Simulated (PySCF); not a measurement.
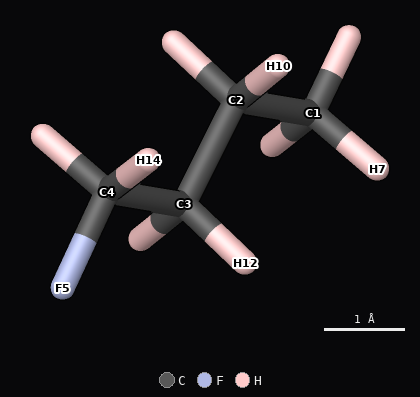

Fig. 1: The input geometry (stick view, seen at a tilt; atoms are numbered from 1 in the order of the input). Bond lengths as drawn: C–C 1.51 to 1.52 Å, C–F 1.37 Å and C–H 1.10 to 1.11 Å.

# NMR shielding calculation of C4H9F

C4H9F, SMILES CCCCF, computed with GIAO mPW1PW91/pcSseg-1 NMR shielding, non-relativistic, gas phase (PySCF 2.14.0).

The geometry comes from this level: PBE0-D3(BJ)/def2-SVP. Figures and captions count atoms from 1; the log counts them from 0 in places.

Input file:
```
{"job": {"xc": "mPW1PW91", "basis": "pcSseg-1", "kind": "nmr", "pop": false}, "charge": 0, "multiplicity": 1}
C     -1.928404    -0.242820     0.330896
C     -0.594046     0.480354     0.243171
C      0.568264    -0.450416    -0.071694
C      1.894375     0.267202    -0.157556
F      2.903056    -0.621232    -0.440558
H     -2.751150     0.450651     0.561442
H     -2.171942    -0.746409    -0.618349
H     -1.912103    -1.014648     1.117050
H     -0.395961     1.005537     1.194667
H     -0.651491     1.269364    -0.527887
H      0.644355    -1.236212     0.699562
H      0.389159    -0.970760    -1.028382
H      2.130889     0.771875     0.796619
H      1.874323     1.037040    -0.949947
```

The first line tells a small driver script what to run in PySCF; the rest is the geometry in Å.

Hardware: 1 CPU thread, shared host.

Launch command:
```bash
OMP_NUM_THREADS=1 python <driver script> task.json out
```

Output:
```
coarse grid: 11016 points
cycle   1  E = -257.5115556772  dE =  2.647e-01  |g| = 5.118e-01  |ddm| = 2.990e+00
cycle   2  E = -257.4887614665  dE =  2.279e-02  |g| = 6.607e-01  |ddm| = 8.319e-01
cycle   3  E = -257.5620974486  dE = -7.334e-02  |g| = 5.181e-02  |ddm| = 4.639e-01
cycle   4  E = -257.5624851963  dE = -3.877e-04  |g| = 2.618e-02  |ddm| = 4.832e-02
cycle   5  E = -257.5626348407  dE = -1.496e-04  |g| = 3.781e-03  |ddm| = 2.229e-02
cycle   6  E = -257.5626375911  dE = -2.750e-06  |g| = 1.397e-03  |ddm| = 3.755e-03
final grid: 104784 points
cycle   7  E = -257.5998849051  dE = -3.031e-05  |g| = 5.703e-03  |ddm| = 1.959e-02
cycle   8  E = -257.5998807956  dE =  4.109e-06  |g| = 7.341e-03  |ddm| = 1.005e-02
cycle   9  E = -257.5998928511  dE = -1.206e-05  |g| = 5.997e-04  |ddm| = 5.437e-03
cycle  10  E = -257.5998929063  dE = -5.519e-08  |g| = 1.620e-04  |ddm| = 5.350e-04
cycle  11  E = -257.5998929101  dE = -3.785e-09  |g| = 3.553e-05  |ddm| = 1.052e-04
cycle  12  E = -257.5998929104  dE = -2.802e-10  |g| = 9.932e-06  |ddm| = 3.295e-05
```

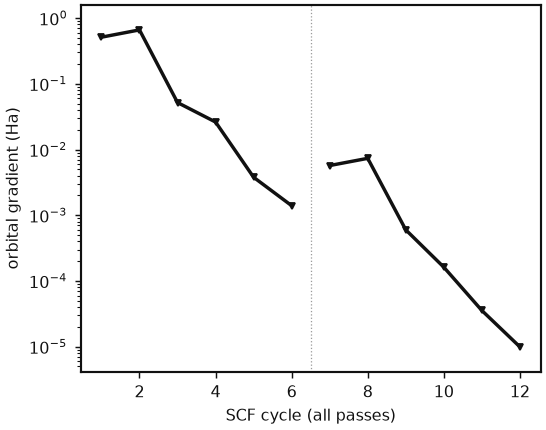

Fig. 2: Convergence of the self-consistent field: orbital gradient against the SCF cycle. The dotted line marks the change from a coarse to the final integration grid. The first 6 cycles use a coarse grid, the final grid takes over at cycle 7, and the field converges after 12 cycles in all.

```
converged SCF energy = -257.5998929104

GIAO shielding tensors (ppm)
atom      isotropic    diamagn.    paramagn.     s11        s22        s33       span
  0 C      167.080     245.537     -78.457    156.441    160.548    184.251     27.809
  1 C      163.845     248.848     -85.003    157.689    163.449    170.396     12.707
  2 C      147.750     248.797    -101.047    124.819    148.761    169.671     44.852
  3 C       98.683     243.406    -144.723     58.646     80.162    157.240     98.595
  4 F      413.588     469.695     -56.106    385.466    400.580    454.718     69.253
  5 H       30.075      28.050       2.025     25.666     27.373     37.188     11.522
  6 H       30.344      29.305       1.039     26.324     28.456     36.252      9.928
  7 H       30.346      29.200       1.147     26.325     28.467     36.247      9.922
  8 H       30.380      31.535      -1.155     25.547     29.800     35.794     10.246
  9 H       30.380      31.672      -1.292     25.551     29.795     35.794     10.243
 10 H       29.773      31.316      -1.543     26.047     29.621     33.650      7.604
 11 H       29.768      31.442      -1.674     26.046     29.612     33.646      7.600
 12 H       27.021      28.875      -1.854     22.716     28.628     29.720      7.004
 13 H       27.020      28.967      -1.947     22.718     28.623     29.718      7.000
```

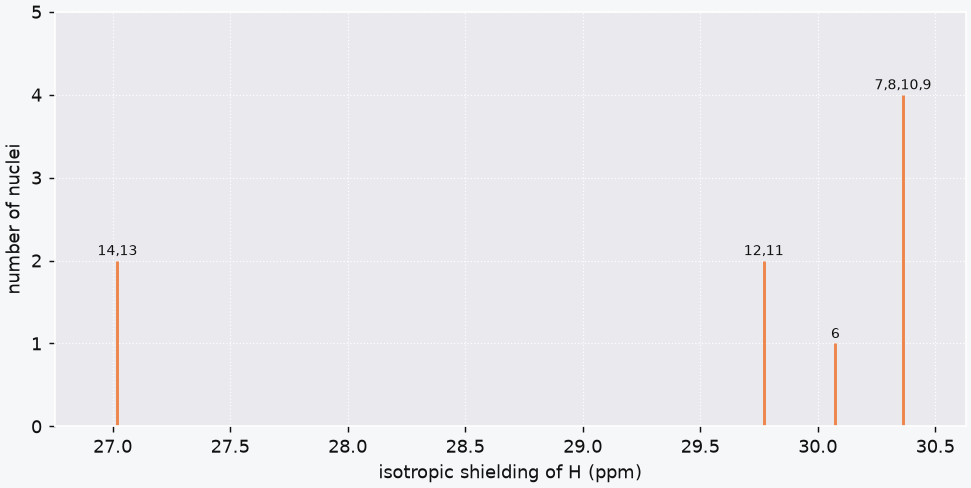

Fig. 3: Isotropic shieldings of the hydrogen nuclei in this fixed geometry, labelled by atom number; shielding grows to the right, so chemical shift grows to the left. The least shielded is H14 (27.0 ppm), the most shielded H9 (30.4 ppm).

Results in brief:

```csv
quantity,value
outcome,converged
total energy,−257.599893 hartree
HOMO,−9.21 eV
LUMO,1.44 eV
dipole moment,1.98 D
"isotropic shielding, C",98.7 to 167.1 ppm
"isotropic shielding, F",413.6 ppm
"isotropic shielding, H",27.0 to 30.4 ppm
wall time,8.1 s
peak memory,0.66 GiB
```

Hardware used: one thread of Arm Neoverse V1. The machine was shared with other jobs.
